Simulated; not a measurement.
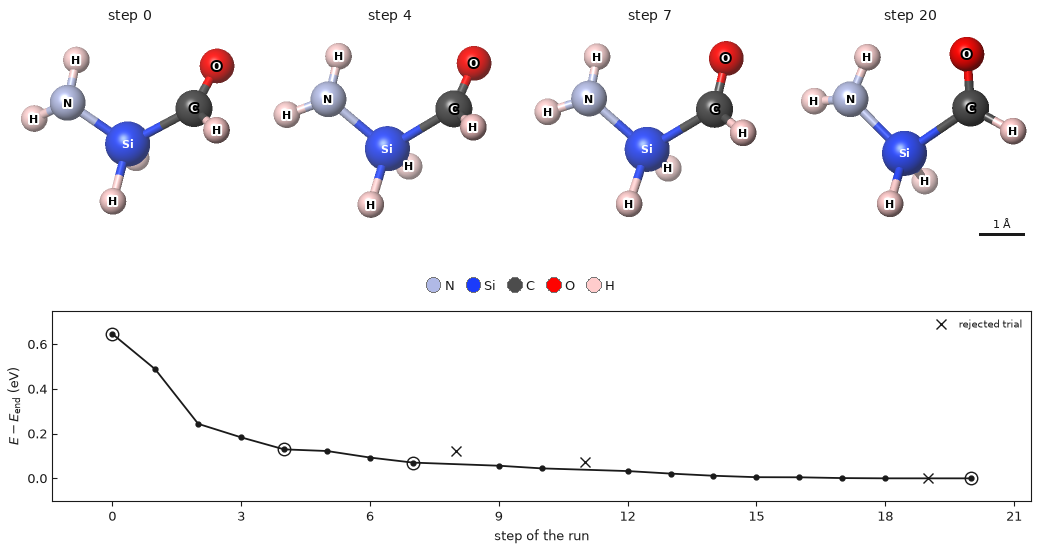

Frames of a relaxation of CH₅NOSi, marked on the history of the run. Style: ball-and-stick. Shown at a tilt.

The run was meant to prepare an end point of a later path (torsion) calculation, from a guessed geometry; whether the relaxed structure still is that end point isn't judged here.

These are results of RKS PBE-D4/def2-SVP, not measurements. (no spin polarisation; force threshold 0.015 eV/Å; at most 40 steps)

Question: Describe the path.

Answer: The energy falls by 0.646 eV in 17 accepted moves (20 points after the start). The largest force component goes from 4.2 to 0.0067 eV/Å. The line search rejected the trial steps at points 8, 11, 19 of the run, counted from 0. The largest move after the best rigid fit is that of the O atom, 0.90 Å. Largest moves by element: O 0.90 Å, H 0.73 Å, N 0.25 Å, Si 0.23 Å, C 0.11 Å. Among the contacts that change: C–Si 1.857 → 1.946 Å, N–Si 1.647 → 1.729 Å, H–N 1.074 → 1.027 Å, H–N 1.058 → 1.020 Å. Bond angles that change, for instance: Si–N–H 111.1° → 124.4°, N–Si–C 113.3° → 100.8°, H–N–H 100.9° → 112.5°. Among other motions, groups turn about C–Si by about 60°. Cost: 56 s on 1 thread of Intel(R) Xeon(R) Platinum 8259CL CPU @ 2.50GHz (Skylake/Cascade Lake) (shared host), peak memory 0.16 GiB. From step 0 to 4: H atoms move most (0.35 Å), energy −0.517 eV. From step 4 to 7: an H atom moves most (0.31 Å), energy −0.059 eV. From step 7 to 20: the O atom moves most (0.58 Å), energy −0.070 eV.
